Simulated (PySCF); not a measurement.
Run report: SiS, geometry relaxation

System: SiS (silylene, thioxo-).
Method: HF/def2-SVP, RHF (PySCF 2.14.0).

Figures and captions count atoms from 1; the log counts them from 0 in places.

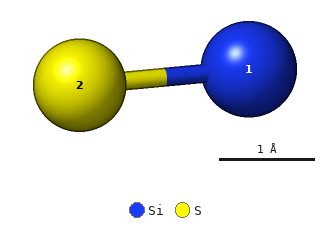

Figure 1. The starting structure (ball-and-stick view, seen at an oblique angle; atoms are numbered from 1 in the order of the input).

Input (input.py)
```python
# silylene, thioxo-
from pyscf import gto, symm
from pyscf.hessian import thermo
from pyscf.geomopt.geometric_solver import kernel as optimise

mol = gto.M(
    atom='Si 0.000000 0.000000 -0.964661; S 0.000000 0.000000 0.964661',
    basis='def2-svp',
    verbose=3,
    charge=0,
    max_memory=1860,
)

myscf = mol.RHF()
myscf = myscf.density_fit(auxbasis='def2-svp-ri')
myscf.conv_tol = 1e-10
converged, mol_eq = optimise(myscf, maxsteps=60, convergence_set='GAU_TIGHT')
print('converged:', converged)
print(mol_eq.tostring())

myscf.reset(mol_eq)
mol = mol_eq
myscf.kernel()
if not myscf.converged:
    myscf = myscf.newton().run(myscf.mo_coeff, myscf.mo_occ)
e_tot = myscf.e_tot
print('E(%s) = %.9f' % ('HF', e_tot))
hess = myscf.Hessian().kernel()
modes = thermo.harmonic_analysis(mol, hess)
thermo.dump_normal_mode(mol, modes)
symm.geom.TOLERANCE = 1e-3  # for the symmetry number
th = thermo.thermo(myscf, modes['freq_au'], 298.15, 101325)
thermo.dump_thermo(mol, th)
```

Run on 1 thread of Arm Neoverse V1, 24 GiB of memory available, shared host.

Command:
```bash
OMP_NUM_THREADS=1 python input.py
```

Log
```
#|     Arguments passed to driver run_optimizer():      |#
convergence_set           GAU_TIGHT
customengine              <pyscf.geomopt.geometric_solver.PySCFEngine object>
maxiter                   60
----------------------------------------------------------
Custom engine selected.
Bonds will be generated from interatomic distances less than 1.20 times sum of covalent radii
6 internal coordinates being used (instead of 6 Cartesians)
Internal coordinate system (atoms numbered from 1):
Distance 1-2
Translation-X 1-2
Translation-Y 1-2
Translation-Z 1-2
Rotation-A 1-2
Rotation-B 1-2
Rotation-C 1-2
<class 'geometric.internal.Distance'> : 1
<class 'geometric.internal.TranslationX'> : 1
<class 'geometric.internal.TranslationY'> : 1
<class 'geometric.internal.TranslationZ'> : 1
<class 'geometric.internal.RotationA'> : 1
<class 'geometric.internal.RotationB'> : 1
<class 'geometric.internal.RotationC'> : 1
> ===== Optimization Info: ====
> Job type: Energy minimization
> Maximum number of optimization cycles: 60
> Initial / maximum trust radius (Angstrom): 0.100 / 0.300
> Convergence Criteria:
> Will converge when all 5 criteria are reached:
>  |Delta-E| < 1.00e-06
>  RMS-Grad  < 1.00e-05
>  Max-Grad  < 1.50e-05
>  RMS-Disp  < 4.00e-05
>  Max-Disp  < 6.00e-05
> === End Optimization Info ===

Geometry optimization cycle 1
Cartesian coordinates (Angstrom)
 Atom        New coordinates             dX        dY        dZ
  Si   0.000000   0.000000  -0.964661    0.000000  0.000000  0.000000
   S   0.000000   0.000000   0.964661    0.000000  0.000000  0.000000

WARN: Mole.unit (angstrom) is changed to Bohr

converged SCF energy = -685.727762073514
--------------- DFRHF_Scanner gradients ---------------
         x                y                z
0 Si     0.0000000000    -0.0000000000    -0.0022208696
1 S    -0.0000000000     0.0000000000     0.0022208696
----------------------------------------------
cycle 1: E = -685.727762074  dE = -685.728  norm(grad) = 0.00314078
Step    0 : Gradient = 2.221e-03/2.221e-03 (rms/max) Energy = -685.7277620735
Hessian Eigenvalues: 5.00000e-02 5.00000e-02 5.00000e-02 ... 5.00000e-02 5.00000e-02 4.41386e-01

Geometry optimization cycle 2
Cartesian coordinates (Angstrom)
 Atom        New coordinates             dX        dY        dZ
  Si  -0.000000   0.000000  -0.963330   -0.000000  0.000000  0.001331
   S   0.000000  -0.000000   0.963330    0.000000 -0.000000 -0.001331
converged SCF energy = -685.727768434154
--------------- DFRHF_Scanner gradients ---------------
         x                y                z
0 Si    -0.0000000000     0.0000000000    -0.0003036238
1 S     0.0000000000     0.0000000000     0.0003036238
----------------------------------------------
cycle 2: E = -685.727768434  dE = -6.36064e-06  norm(grad) = 0.000429389
Step    1 : Displace = 1.331e-03/1.331e-03 (rms/max) Trust = 1.000e-01 (=) Grad = 3.036e-04/3.036e-04 (rms/max) E (change) = -685.7277684342 (-6.361e-06) Quality = 1.138
Hessian Eigenvalues: 5.00000e-02 5.00000e-02 5.00000e-02 ... 5.00000e-02 5.00000e-02 3.81043e-01

Geometry optimization cycle 3
Cartesian coordinates (Angstrom)
 Atom        New coordinates             dX        dY        dZ
  Si   0.000000   0.000000  -0.963119    0.000000 -0.000000  0.000211
   S   0.000000  -0.000000   0.963119   -0.000000 -0.000000 -0.000211
converged SCF energy = -685.727768554413
--------------- DFRHF_Scanner gradients ---------------
         x                y                z
0 Si    -0.0000000000     0.0000000000     0.0000021327
1 S     0.0000000000    -0.0000000000    -0.0000021327
----------------------------------------------
cycle 3: E = -685.727768554  dE = -1.2026e-07  norm(grad) = 3.01609e-06
Step    2 : Displace = 2.108e-04/2.108e-04 (rms/max) Trust = 1.414e-01 (+) Grad = 2.133e-06/2.133e-06 (rms/max) E (change) = -685.7277685544 (-1.203e-07) Quality = 0.994
Hessian Eigenvalues: 5.00000e-02 5.00000e-02 5.00000e-02 ... 5.00000e-02 5.00000e-02 3.83719e-01

Geometry optimization cycle 4
Cartesian coordinates (Angstrom)
 Atom        New coordinates             dX        dY        dZ
  Si   0.000000   0.000000  -0.963120    0.000000 -0.000000 -0.000001
   S  -0.000000  -0.000000   0.963120   -0.000000  0.000000  0.000001
converged SCF energy = -685.727768554422
--------------- DFRHF_Scanner gradients ---------------
         x                y                z
0 Si     0.0000000000     0.0000000000    -0.0000000347
1 S     0.0000000000     0.0000000000     0.0000000347
----------------------------------------------
cycle 4: E = -685.727768554  dE = -8.52651e-12  norm(grad) = 4.91233e-08
```

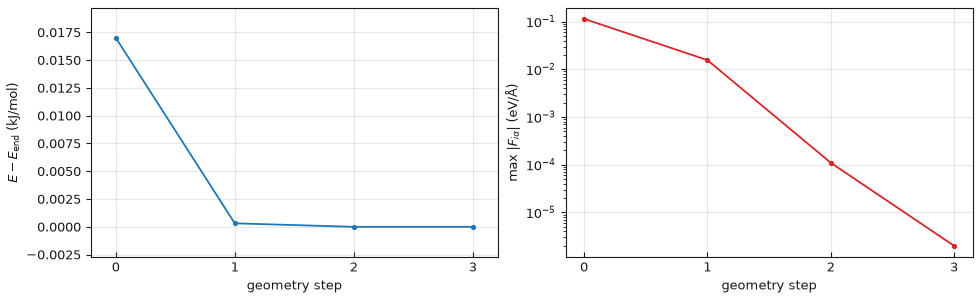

Figure 2. Progress of the relaxation, step by step (steps are counted from 0). The energy falls by 0.02 kJ/mol in 3 geometry steps. Largest force component: 0.11 eV/Å at the start, under 0.0001 eV/Å at the end. No atom moves by more than 0.005 Å after the best rigid fit.

```
Step    3 : Displace = 1.471e-06/1.471e-06 (rms/max) Trust = 2.000e-01 (+) Grad = 3.474e-08/3.474e-08 (rms/max) E (change) = -685.7277685544 (-8.527e-12) Quality = 1.439
Hessian Eigenvalues: 5.00000e-02 5.00000e-02 5.00000e-02 ... 5.00000e-02 5.00000e-02 3.83719e-01
Converged! =D

converged: True
Si          0.00000000        0.00000000       -0.96312034
S          -0.00000000       -0.00000000        0.96312034
converged SCF energy = -685.727768554421
E(HF) = -685.727768554
Mode                                 0
Irrep
Freq [cm^-1]                      823.2466
Reduced mass [au]                  29.8109
Force const [Dyne/A]               11.9038
Char temp [K]                    1184.4686
Normal mode                   x     y     z
       0  Si                -0.00 -0.00  0.14
       1   S                 0.00  0.00 -0.12
temperature 298.1500 [K]
pressure 101325.00 [Pa]
Rotational constants [GHz] inf 9.09825 9.09825
Symmetry number 1
Zero-point energy (ZPE) 0.00188 [Eh]   4924.108 [J/mol]
                           tot       elec      trans        rot        vib
Entropy [J/mol/K]       223.207      0.000    159.839     62.577      0.792
Cv [J/mol/K]             23.352      0.000     12.472      8.314      2.566
Cp [J/mol/K]             31.666      0.000     20.786      8.314      2.566
Internal energy [J/mol]                      3718.434   2478.956   5113.028
Internal energy [Eh]   -685.72346  -685.72777
Enthalpy [J/mol]                             6197.391   2478.956   5113.028
Enthalpy [Eh]          -685.72252
Gibbs free energy [J/mol]                  -41458.703 -16178.230   4877.005
Gibbs free energy [Eh] -685.74786
```

Trajectory as extended XYZ (Å, eV, eV/Å), 4 frames, from step=0 to step=3
```
2
Properties=species:S:1:pos:R:3:forces:R:3 step=0 energy=-18659.60299
Si    0.0000    0.0000   -0.9647    0.0000   0.0000   0.1142
S     0.0000    0.0000    0.9647    0.0000   0.0000  -0.1142
2
Properties=species:S:1:pos:R:3:forces:R:3 step=1 energy=-18659.60317
Si    0.0000    0.0000   -0.9633    0.0000   0.0000   0.0156
S     0.0000    0.0000    0.9633    0.0000   0.0000  -0.0156
2
Properties=species:S:1:pos:R:3:forces:R:3 step=2 energy=-18659.60317
Si    0.0000    0.0000   -0.9631    0.0000   0.0000  -0.0001
S     0.0000    0.0000    0.9631    0.0000   0.0000   0.0001
2
Properties=species:S:1:pos:R:3:forces:R:3 step=3 energy=-18659.60317
Si    0.0000    0.0000   -0.9631    0.0000   0.0000   0.0000
S     0.0000    0.0000    0.9631    0.0000   0.0000   0.0000
```

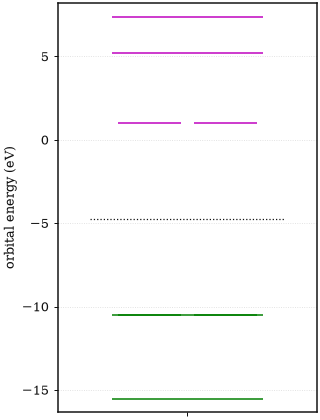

Figure 3. Orbital energies near the frontier; the dotted line parts filled from empty levels, and levels within 0.02 eV of each other stand side by side. Highest filled −10.49 eV, lowest empty 0.98 eV, 11.47 eV apart.

Key numbers

```json
{"quantity": "outcome", "value": "converged"}
{"quantity": "total energy", "value": "−685.727769 hartree"}
{"quantity": "basis functions", "value": "36"}
{"quantity": "HOMO", "value": "−10.49 eV"}
{"quantity": "LUMO", "value": "0.98 eV"}
{"quantity": "zero-point energy", "value": "0.001875 hartree"}
{"quantity": "dipole moment", "value": "2.10 D"}
{"quantity": "wavenumbers, lowest and highest", "value": "823 cm⁻¹"}
{"quantity": "wall time", "value": "2 s"}
{"quantity": "peak memory", "value": "0.16 GiB"}
```
